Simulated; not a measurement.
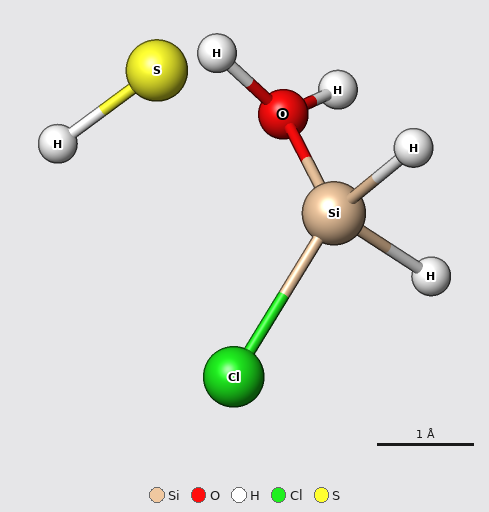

*The structure as given in the input (ball-and-stick view, seen at a tilt).*

**SiH$_{5}$SClO: molecular dynamics (part 1 of 5)**

- system: SiH$_{5}$SClO
- method: RKS PBE0/def2-SVP

It belongs to a series of runs on one base structure; here: dynamics from the highest image of the converged band.

### Log
```
Engine: dft, aarch64-unknown-linux-gnu
Functional definition: PBE0
  parameter a = 0.25
  parameter kappa = 0.804
  parameter beta = 0.06672455060314922
  exchange = (1 - a)*pbe_x(kappa = kappa, mu = beta*pi^2/3) + a*exact_x
  correlation = pbe_c(beta = beta)
937 factors; integrals over basis functions are off by at most 4.0e-4 eV
mean field evaluation 1: about -33337.8281 eV, gradient 3.7e1 eV
mean field evaluation 2: about -33335.7305 eV, gradient 5.1e1 eV
mean field evaluation 4: about -33340.2598 eV, gradient 1.6e0 eV
mean field evaluation 8: about -33340.2657 eV, gradient 7.6e-2 eV
mean field -33340.26568419 eV, -1225.2321650503 hartree, gradient 2.9e-5 eV, S^2 0.000000; 0 other end points of the search recorded, 0 dependent functions left out
the calculation of the forces begins
reference -33340.26570758 eV, -1225.2321659097 hartree; 30, 30 occupied and 63, 63 virtual orbitals, 937 factors
md step     0: t =     0.00 fs  T =   100.0 K  F+E_penalty+E_count = -33340.26568419 eV  E_kin = 0.090482 eV  conserved = -33340.17520219 eV  (24 SCF iters)
these checks for a lower state are left out or cut short: starts, cluster_reference, orbital_swaps, neighbouring_geometries, increment
937 factors; integrals over basis functions are off by at most 4.0e-4 eV
mean field evaluation 16: about -33340.2654 eV, gradient 5.6e-1 eV
mean field -33340.26464098 eV, -1225.2321267129 hartree, gradient 8.1e-5 eV, S^2 0.000000; 0 other end points of the search recorded, 0 dependent functions left out
the calculation of the forces begins
reference -33340.26466434 eV, -1225.2321275715 hartree; 30, 30 occupied and 63, 63 virtual orbitals, 937 factors
md step     1: t =     0.50 fs  T =    98.9 K  F+E_penalty+E_count = -33340.26464098 eV  E_kin = 0.089458 eV  conserved = -33340.17518254 eV  (24 SCF iters)
[... from here on the SCF iterations and repeated set-up lines of each step are left out, up to the last step ...]
md step     2: t =     1.00 fs  T =    95.7 K  F+E_penalty+E_count = -33340.26175122 eV  E_kin = 0.086609 eV  conserved = -33340.17514249 eV  (24 SCF iters)
md step     3: t =     1.50 fs  T =    91.2 K  F+E_penalty+E_count = -33340.25761825 eV  E_kin = 0.082520 eV  conserved = -33340.17509797 eV  (24 SCF iters)
md step     4: t =     2.00 fs  T =    86.0 K  F+E_penalty+E_count = -33340.25292426 eV  E_kin = 0.077860 eV  conserved = -33340.17506470 eV  (24 SCF iters)
md step     5: t =     2.50 fs  T =    80.8 K  F+E_penalty+E_count = -33340.24818868 eV  E_kin = 0.073138 eV  conserved = -33340.17505067 eV  (22 SCF iters)
md step     6: t =     3.00 fs  T =    75.8 K  F+E_penalty+E_count = -33340.24364660 eV  E_kin = 0.068594 eV  conserved = -33340.17505231 eV  (22 SCF iters)
md step     7: t =     3.50 fs  T =    71.0 K  F+E_penalty+E_count = -33340.23929626 eV  E_kin = 0.064237 eV  conserved = -33340.17505897 eV  (22 SCF iters)
md step     8: t =     4.00 fs  T =    66.3 K  F+E_penalty+E_count = -33340.23505613 eV  E_kin = 0.059996 eV  conserved = -33340.17506048 eV  (22 SCF iters)
md step     9: t =     4.50 fs  T =    61.7 K  F+E_penalty+E_count = -33340.23091913 eV  E_kin = 0.055866 eV  conserved = -33340.17505281 eV  (22 SCF iters)
md step    10: t =     5.00 fs  T =    57.4 K  F+E_penalty+E_count = -33340.22701424 eV  E_kin = 0.051975 eV  conserved = -33340.17503949 eV  (22 SCF iters)
md step    11: t =     5.50 fs  T =    53.6 K  F+E_penalty+E_count = -33340.22355478 eV  E_kin = 0.048527 eV  conserved = -33340.17502820 eV  (22 SCF iters)
md step    12: t =     6.00 fs  T =    50.5 K  F+E_penalty+E_count = -33340.22071863 eV  E_kin = 0.045692 eV  conserved = -33340.17502658 eV  (22 SCF iters)
md step    13: t =     6.50 fs  T =    48.1 K  F+E_penalty+E_count = -33340.21852946 eV  E_kin = 0.043491 eV  conserved = -33340.17503818 eV  (22 SCF iters)
md step    14: t =     7.00 fs  T =    46.1 K  F+E_penalty+E_count = -33340.21680080 eV  E_kin = 0.041740 eV  conserved = -33340.17506095 eV  (22 SCF iters)
md step    15: t =     7.50 fs  T =    44.3 K  F+E_penalty+E_count = -33340.21517253 eV  E_kin = 0.040086 eV  conserved = -33340.17508681 eV  (22 SCF iters)
md step    16: t =     8.00 fs  T =    42.1 K  F+E_penalty+E_count = -33340.21323896 eV  E_kin = 0.038134 eV  conserved = -33340.17510502 eV  (22 SCF iters)
md step    17: t =     8.50 fs  T =    39.4 K  F+E_penalty+E_count = -33340.21072472 eV  E_kin = 0.035621 eV  conserved = -33340.17510417 eV  (22 SCF iters)
md step    18: t =     9.00 fs  T =    36.0 K  F+E_penalty+E_count = -33340.20764937 eV  E_kin = 0.032569 eV  conserved = -33340.17508033 eV  (22 SCF iters)
md step    19: t =     9.50 fs  T =    32.4 K  F+E_penalty+E_count = -33340.20439085 eV  E_kin = 0.029352 eV  conserved = -33340.17503874 eV  (22 SCF iters)
md step    20: t =    10.00 fs  T =    29.4 K  F+E_penalty+E_count = -33340.20160085 eV  E_kin = 0.026607 eV  conserved = -33340.17499381 eV  (21 SCF iters)
md step    21: t =    10.50 fs  T =    27.6 K  F+E_penalty+E_count = -33340.19997933 eV  E_kin = 0.025016 eV  conserved = -33340.17496330 eV  (25 SCF iters)
md step    22: t =    11.00 fs  T =    27.7 K  F+E_penalty+E_count = -33340.20000096 eV  E_kin = 0.025042 eV  conserved = -33340.17495937 eV  (21 SCF iters)
md step    23: t =    11.50 fs  T =    29.6 K  F+E_penalty+E_count = -33340.20172878 eV  E_kin = 0.026747 eV  conserved = -33340.17498218 eV  (21 SCF iters)
md step    24: t =    12.00 fs  T =    32.9 K  F+E_penalty+E_count = -33340.20481157 eV  E_kin = 0.029791 eV  conserved = -33340.17502035 eV  (22 SCF iters)
md step    25: t =    12.50 fs  T =    37.1 K  F+E_penalty+E_count = -33340.20865784 eV  E_kin = 0.033600 eV  conserved = -33340.17505792 eV  (22 SCF iters)
md step    26: t =    13.00 fs  T =    41.6 K  F+E_penalty+E_count = -33340.21268225 eV  E_kin = 0.037599 eV  conserved = -33340.17508288 eV  (22 SCF iters)
md step    27: t =    13.50 fs  T =    45.8 K  F+E_penalty+E_count = -33340.21649476 eV  E_kin = 0.041403 eV  conserved = -33340.17509152 eV  (22 SCF iters)
md step    28: t =    14.00 fs  T =    49.6 K  F+E_penalty+E_count = -33340.21995822 eV  E_kin = 0.044869 eV  conserved = -33340.17508877 eV  (22 SCF iters)
md step    29: t =    14.50 fs  T =    53.1 K  F+E_penalty+E_count = -33340.22311573 eV  E_kin = 0.048032 eV  conserved = -33340.17508356 eV  (22 SCF iters)
md step    30: t =    15.00 fs  T =    56.3 K  F+E_penalty+E_count = -33340.22605118 eV  E_kin = 0.050967 eV  conserved = -33340.17508413 eV  (22 SCF iters)
md step    31: t =    15.50 fs  T =    59.3 K  F+E_penalty+E_count = -33340.22875876 eV  E_kin = 0.053664 eV  conserved = -33340.17509437 eV  (22 SCF iters)
md step    32: t =    16.00 fs  T =    61.9 K  F+E_penalty+E_count = -33340.23107983 eV  E_kin = 0.055968 eV  conserved = -33340.17511159 eV  (24 SCF iters)
md step    33: t =    16.50 fs  T =    63.7 K  F+E_penalty+E_count = -33340.23273775 eV  E_kin = 0.057608 eV  conserved = -33340.17512952 eV  (24 SCF iters)
md step    34: t =    17.00 fs  T =    64.4 K  F+E_penalty+E_count = -33340.23345144 eV  E_kin = 0.058314 eV  conserved = -33340.17513755 eV  (24 SCF iters)
md step    35: t =    17.50 fs  T =    64.1 K  F+E_penalty+E_count = -33340.23309459 eV  E_kin = 0.057967 eV  conserved = -33340.17512775 eV  (24 SCF iters)
md step    36: t =    18.00 fs  T =    62.7 K  F+E_penalty+E_count = -33340.23181902 eV  E_kin = 0.056720 eV  conserved = -33340.17509871 eV  (24 SCF iters)
md step    37: t =    18.50 fs  T =    60.8 K  F+E_penalty+E_count = -33340.23007225 eV  E_kin = 0.055013 eV  conserved = -33340.17505890 eV  (24 SCF iters)
md step    38: t =    19.00 fs  T =    59.1 K  F+E_penalty+E_count = -33340.22846766 eV  E_kin = 0.053444 eV  conserved = -33340.17502393 eV  (24 SCF iters)
md step    39: t =    19.50 fs  T =    58.1 K  F+E_penalty+E_count = -33340.22754577 eV  E_kin = 0.052536 eV  conserved = -33340.17500939 eV  (24 SCF iters)
md step    40: t =    20.00 fs  T =    58.0 K  F+E_penalty+E_count = -33340.22753708 eV  E_kin = 0.052515 eV  conserved = -33340.17502223 eV  (24 SCF iters)
md step    41: t =    20.50 fs  T =    58.8 K  F+E_penalty+E_count = -33340.22825688 eV  E_kin = 0.053200 eV  conserved = -33340.17505647 eV  (24 SCF iters)
md step    42: t =    21.00 fs  T =    59.8 K  F+E_penalty+E_count = -33340.22919483 eV  E_kin = 0.054098 eV  conserved = -33340.17509659 eV  (24 SCF iters)
md step    43: t =    21.50 fs  T =    60.4 K  F+E_penalty+E_count = -33340.22974991 eV  E_kin = 0.054624 eV  conserved = -33340.17512616 eV  (25 SCF iters)
md step    44: t =    22.00 fs  T =    60.1 K  F+E_penalty+E_count = -33340.22948233 eV  E_kin = 0.054347 eV  conserved = -33340.17513536 eV  (24 SCF iters)
md step    45: t =    22.50 fs  T =    58.7 K  F+E_penalty+E_count = -33340.22826323 eV  E_kin = 0.053139 eV  conserved = -33340.17512454 eV  (24 SCF iters)
md step    46: t =    23.00 fs  T =    56.6 K  F+E_penalty+E_count = -33340.22627193 eV  E_kin = 0.051170 eV  conserved = -33340.17510166 eV  (22 SCF iters)
md step    47: t =    23.50 fs  T =    53.9 K  F+E_penalty+E_count = -33340.22387466 eV  E_kin = 0.048797 eV  conserved = -33340.17507808 eV  (22 SCF iters)
md step    48: t =    24.00 fs  T =    51.3 K  F+E_penalty+E_count = -33340.22145599 eV  E_kin = 0.046395 eV  conserved = -33340.17506099 eV  (22 SCF iters)
md step    49: t =    24.50 fs  T =    48.9 K  F+E_penalty+E_count = -33340.21928959 eV  E_kin = 0.044235 eV  conserved = -33340.17505432 eV  (22 SCF iters)
md step    50: t =    25.00 fs  T =    46.9 K  F+E_penalty+E_count = -33340.21748509 eV  E_kin = 0.042430 eV  conserved = -33340.17505537 eV  (22 SCF iters)
md step    51: t =    25.50 fs  T =    45.3 K  F+E_penalty+E_count = -33340.21603400 eV  E_kin = 0.040977 eV  conserved = -33340.17505659 eV  (22 SCF iters)
md step    52: t =    26.00 fs  T =    44.1 K  F+E_penalty+E_count = -33340.21492789 eV  E_kin = 0.039878 eV  conserved = -33340.17504950 eV  (22 SCF iters)
md step    53: t =    26.50 fs  T =    43.4 K  F+E_penalty+E_count = -33340.21428980 eV  E_kin = 0.039260 eV  conserved = -33340.17502944 eV  (22 SCF iters)
md step    54: t =    27.00 fs  T =    43.6 K  F+E_penalty+E_count = -33340.21444235 eV  E_kin = 0.039442 eV  conserved = -33340.17499987 eV  (22 SCF iters)
md step    55: t =    27.50 fs  T =    45.2 K  F+E_penalty+E_count = -33340.21584893 eV  E_kin = 0.040876 eV  conserved = -33340.17497314 eV  (22 SCF iters)
md step    56: t =    28.00 fs  T =    48.6 K  F+E_penalty+E_count = -33340.21892211 eV  E_kin = 0.043957 eV  conserved = -33340.17496494 eV  (22 SCF iters)
md step    57: t =    28.50 fs  T =    53.9 K  F+E_penalty+E_count = -33340.22378090 eV  E_kin = 0.048795 eV  conserved = -33340.17498575 eV  (22 SCF iters)
md step    58: t =    29.00 fs  T =    60.8 K  F+E_penalty+E_count = -33340.23009166 eV  E_kin = 0.055058 eV  conserved = -33340.17503369 eV  (22 SCF iters)
md step    59: t =    29.50 fs  T =    68.5 K  F+E_penalty+E_count = -33340.23710164 eV  E_kin = 0.062008 eV  conserved = -33340.17509380 eV  (22 SCF iters)
md step    60: t =    30.00 fs  T =    76.0 K  F+E_penalty+E_count = -33340.24387000 eV  E_kin = 0.068724 eV  conserved = -33340.17514557 eV  (22 SCF iters)
md step    61: t =    30.50 fs  T =    82.2 K  F+E_penalty+E_count = -33340.24958560 eV  E_kin = 0.074413 eV  conserved = -33340.17517272 eV  (22 SCF iters)
md step    62: t =    31.00 fs  T =    86.9 K  F+E_penalty+E_count = -33340.25382047 eV  E_kin = 0.078651 eV  conserved = -33340.17516942 eV  (22 SCF iters)
md step    63: t =    31.50 fs  T =    90.0 K  F+E_penalty+E_count = -33340.25661824 eV  E_kin = 0.081476 eV  conserved = -33340.17514269 eV  (22 SCF iters)
md step    64: t =    32.00 fs  T =    92.1 K  F+E_penalty+E_count = -33340.25839820 eV  E_kin = 0.083293 eV  conserved = -33340.17510560 eV  (22 SCF iters)
md step    65: t =    32.50 fs  T =    93.6 K  F+E_penalty+E_count = -33340.25974551 eV  E_kin = 0.084673 eV  conserved = -33340.17507299 eV  (21 SCF iters)
md step    66: t =    33.00 fs  T =    95.2 K  F+E_penalty+E_count = -33340.26117441 eV  E_kin = 0.086118 eV  conserved = -33340.17505603 eV  (25 SCF iters)
md step    67: t =    33.50 fs  T =    97.1 K  F+E_penalty+E_count = -33340.26295194 eV  E_kin = 0.087893 eV  conserved = -33340.17505908 eV  (22 SCF iters)
md step    68: t =    34.00 fs  T =    99.4 K  F+E_penalty+E_count = -33340.26503525 eV  E_kin = 0.089959 eV  conserved = -33340.17507671 eV  (22 SCF iters)
md step    69: t =    34.50 fs  T =   101.7 K  F+E_penalty+E_count = -33340.26714479 eV  E_kin = 0.092046 eV  conserved = -33340.17509854 eV  (22 SCF iters)
md step    70: t =    35.00 fs  T =   103.7 K  F+E_penalty+E_count = -33340.26893043 eV  E_kin = 0.093819 eV  conserved = -33340.17511190 eV  (22 SCF iters)
md step    71: t =    35.50 fs  T =   105.1 K  F+E_penalty+E_count = -33340.27016411 eV  E_kin = 0.095054 eV  conserved = -33340.17511046 eV  (22 SCF iters)
md step    72: t =    36.00 fs  T =   105.8 K  F+E_penalty+E_count = -33340.27085204 eV  E_kin = 0.095757 eV  conserved = -33340.17509541 eV  (22 SCF iters)
md step    73: t =    36.50 fs  T =   106.2 K  F+E_penalty+E_count = -33340.27120963 eV  E_kin = 0.096132 eV  conserved = -33340.17507741 eV  (22 SCF iters)
md step    74: t =    37.00 fs  T =   106.6 K  F+E_penalty+E_count = -33340.27149963 eV  E_kin = 0.096430 eV  conserved = -33340.17506930 eV  (22 SCF iters)
md step    75: t =    37.50 fs  T =   106.9 K  F+E_penalty+E_count = -33340.27183687 eV  E_kin = 0.096759 eV  conserved = -33340.17507770 eV  (22 SCF iters)
md step    76: t =    38.00 fs  T =   107.2 K  F+E_penalty+E_count = -33340.27209133 eV  E_kin = 0.096994 eV  conserved = -33340.17509725 eV  (22 SCF iters)
md step    77: t =    38.50 fs  T =   107.0 K  F+E_penalty+E_count = -33340.27196650 eV  E_kin = 0.096852 eV  conserved = -33340.17511408 eV  (22 SCF iters)
md step    78: t =    39.00 fs  T =   106.2 K  F+E_penalty+E_count = -33340.27120954 eV  E_kin = 0.096095 eV  conserved = -33340.17511476 eV  (22 SCF iters)
md step    79: t =    39.50 fs  T =   104.7 K  F+E_penalty+E_count = -33340.26982255 eV  E_kin = 0.094730 eV  conserved = -33340.17509230 eV  (22 SCF iters)
md step    80: t =    40.00 fs  T =   102.9 K  F+E_penalty+E_count = -33340.26815819 eV  E_kin = 0.093106 eV  conserved = -33340.17505216 eV  (22 SCF iters)
md step    81: t =    40.50 fs  T =   101.5 K  F+E_penalty+E_count = -33340.26684279 eV  E_kin = 0.091835 eV  conserved = -33340.17500738 eV  (22 SCF iters)
md step    82: t =    41.00 fs  T =   101.2 K  F+E_penalty+E_count = -33340.26657601 eV  E_kin = 0.091603 eV  conserved = -33340.17497289 eV  (22 SCF iters)
md step    83: t =    41.50 fs  T =   102.7 K  F+E_penalty+E_count = -33340.26789673 eV  E_kin = 0.092937 eV  conserved = -33340.17496018 eV  (22 SCF iters)
md step    84: t =    42.00 fs  T =   106.1 K  F+E_penalty+E_count = -33340.27100612 eV  E_kin = 0.096033 eV  conserved = -33340.17497266 eV  (22 SCF iters)
md step    85: t =    42.50 fs  T =   111.3 K  F+E_penalty+E_count = -33340.27571300 eV  E_kin = 0.100708 eV  conserved = -33340.17500501 eV  (23 SCF iters)
md step    86: t =    43.00 fs  T =   117.7 K  F+E_penalty+E_count = -33340.28151769 eV  E_kin = 0.106473 eV  conserved = -33340.17504485 eV  (25 SCF iters)
md step    87: t =    43.50 fs  T =   124.6 K  F+E_penalty+E_count = -33340.28780688 eV  E_kin = 0.112730 eV  conserved = -33340.17507725 eV  (25 SCF iters)
md step    88: t =    44.00 fs  T =   131.5 K  F+E_penalty+E_count = -33340.29408594 eV  E_kin = 0.118995 eV  conserved = -33340.17509116 eV  (25 SCF iters)
md step    89: t =    44.50 fs  T =   138.2 K  F+E_penalty+E_count = -33340.30014719 eV  E_kin = 0.125062 eV  conserved = -33340.17508530 eV  (24 SCF iters)
md step    90: t =    45.00 fs  T =   144.8 K  F+E_penalty+E_count = -33340.30608334 eV  E_kin = 0.131013 eV  conserved = -33340.17507072 eV  (24 SCF iters)
md step    91: t =    45.50 fs  T =   151.5 K  F+E_penalty+E_count = -33340.31211859 eV  E_kin = 0.137054 eV  conserved = -33340.17506474 eV  (23 SCF iters)
md step    92: t =    46.00 fs  T =   158.3 K  F+E_penalty+E_count = -33340.31834158 eV  E_kin = 0.143260 eV  conserved = -33340.17508137 eV  (23 SCF iters)
md step    93: t =    46.50 fs  T =   165.1 K  F+E_penalty+E_count = -33340.32449722 eV  E_kin = 0.149376 eV  conserved = -33340.17512092 eV  (23 SCF iters)
md step    94: t =    47.00 fs  T =   171.1 K  F+E_penalty+E_count = -33340.32998334 eV  E_kin = 0.154815 eV  conserved = -33340.17516826 eV  (24 SCF iters)
md step    95: t =    47.50 fs  T =   175.6 K  F+E_penalty+E_count = -33340.33407625 eV  E_kin = 0.158873 eV  conserved = -33340.17520311 eV  (24 SCF iters)
md step    96: t =    48.00 fs  T =   178.0 K  F+E_penalty+E_count = -33340.33625690 eV  E_kin = 0.161048 eV  conserved = -33340.17520883 eV  (24 SCF iters)
md step    97: t =    48.50 fs  T =   178.3 K  F+E_penalty+E_count = -33340.33646631 eV  E_kin = 0.161286 eV  conserved = -33340.17518066 eV  (24 SCF iters)
md step    98: t =    49.00 fs  T =   176.9 K  F+E_penalty+E_count = -33340.33516444 eV  E_kin = 0.160035 eV  conserved = -33340.17512952 eV  (24 SCF iters)
md step    99: t =    49.50 fs  T =   174.7 K  F+E_penalty+E_count = -33340.33317002 eV  E_kin = 0.158096 eV  conserved = -33340.17507381 eV  (24 SCF iters)
md step   100: t =    50.00 fs  T =   172.8 K  F+E_penalty+E_count = -33340.33137297 eV  E_kin = 0.156340 eV  conserved = -33340.17503251 eV  (24 SCF iters)
md step   101: t =    50.50 fs  T =   171.8 K  F+E_penalty+E_count = -33340.33043616 eV  E_kin = 0.155418 eV  conserved = -33340.17501831 eV  (24 SCF iters)
md step   102: t =    51.00 fs  T =   171.9 K  F+E_penalty+E_count = -33340.33059597 eV  E_kin = 0.155563 eV  conserved = -33340.17503273 eV  (24 SCF iters)
md step   103: t =    51.50 fs  T =   173.0 K  F+E_penalty+E_count = -33340.33163346 eV  E_kin = 0.156566 eV  conserved = -33340.17506745 eV  (23 SCF iters)
md step   104: t =    52.00 fs  T =   174.5 K  F+E_penalty+E_count = -33340.33302091 eV  E_kin = 0.157917 eV  conserved = -33340.17510414 eV  (23 SCF iters)
md step   105: t =    52.50 fs  T =   175.8 K  F+E_penalty+E_count = -33340.33420511 eV  E_kin = 0.159082 eV  conserved = -33340.17512285 eV  (23 SCF iters)
md step   106: t =    53.00 fs  T =   176.6 K  F+E_penalty+E_count = -33340.33491419 eV  E_kin = 0.159803 eV  conserved = -33340.17511088 eV  (24 SCF iters)
md step   107: t =    53.50 fs  T =   177.1 K  F+E_penalty+E_count = -33340.33535021 eV  E_kin = 0.160280 eV  conserved = -33340.17506993 eV  (24 SCF iters)
md step   108: t =    54.00 fs  T =   178.1 K  F+E_penalty+E_count = -33340.33615630 eV  E_kin = 0.161139 eV  conserved = -33340.17501758 eV  (22 SCF iters)
md step   109: t =    54.50 fs  T =   180.3 K  F+E_penalty+E_count = -33340.33814512 eV  E_kin = 0.163166 eV  conserved = -33340.17497950 eV  (22 SCF iters)
md step   110: t =    55.00 fs  T =   184.5 K  F+E_penalty+E_count = -33340.34191106 eV  E_kin = 0.166937 eV  conserved = -33340.17497388 eV  (24 SCF iters)
md step   111: t =    55.50 fs  T =   190.7 K  F+E_penalty+E_count = -33340.34754051 eV  E_kin = 0.172537 eV  conserved = -33340.17500377 eV  (22 SCF iters)
md step   112: t =    56.00 fs  T =   198.4 K  F+E_penalty+E_count = -33340.35457293 eV  E_kin = 0.179519 eV  conserved = -33340.17505414 eV  (22 SCF iters)
md step   113: t =    56.50 fs  T =   206.8 K  F+E_penalty+E_count = -33340.36223136 eV  E_kin = 0.187129 eV  conserved = -33340.17510197 eV  (24 SCF iters)
md step   114: t =    57.00 fs  T =   215.1 K  F+E_penalty+E_count = -33340.36977573 eV  E_kin = 0.194647 eV  conserved = -33340.17512913 eV  (24 SCF iters)
md step   115: t =    57.50 fs  T =   222.9 K  F+E_penalty+E_count = -33340.37678561 eV  E_kin = 0.201655 eV  conserved = -33340.17513013 eV  (24 SCF iters)
md step   116: t =    58.00 fs  T =   230.0 K  F+E_penalty+E_count = -33340.38324711 eV  E_kin = 0.208134 eV  conserved = -33340.17511276 eV  (24 SCF iters)
md step   117: t =    58.50 fs  T =   236.9 K  F+E_penalty+E_count = -33340.38943385 eV  E_kin = 0.214342 eV  conserved = -33340.17509231 eV  (24 SCF iters)
md step   118: t =    59.00 fs  T =   243.8 K  F+E_penalty+E_count = -33340.39566645 eV  E_kin = 0.220582 eV  conserved = -33340.17508441 eV  (24 SCF iters)
md step   119: t =    59.50 fs  T =   250.8 K  F+E_penalty+E_count = -33340.40206703 eV  E_kin = 0.226969 eV  conserved = -33340.17509812 eV  (24 SCF iters)
```

Cost: a run of the PBE0/def2-SVP dynamics calculation behind this (9 atoms in its input) took 5.8 min (wall time) on 2 threads of Arm Neoverse V2, with a peak memory of 0.19 GiB. The command was `dft run input.yaml --threads 2 --pin off --max-ram 3072MiB --backend cpu --events-out ev --progress --plain --runs-dir out`. The host was shared, and the program was a development build.
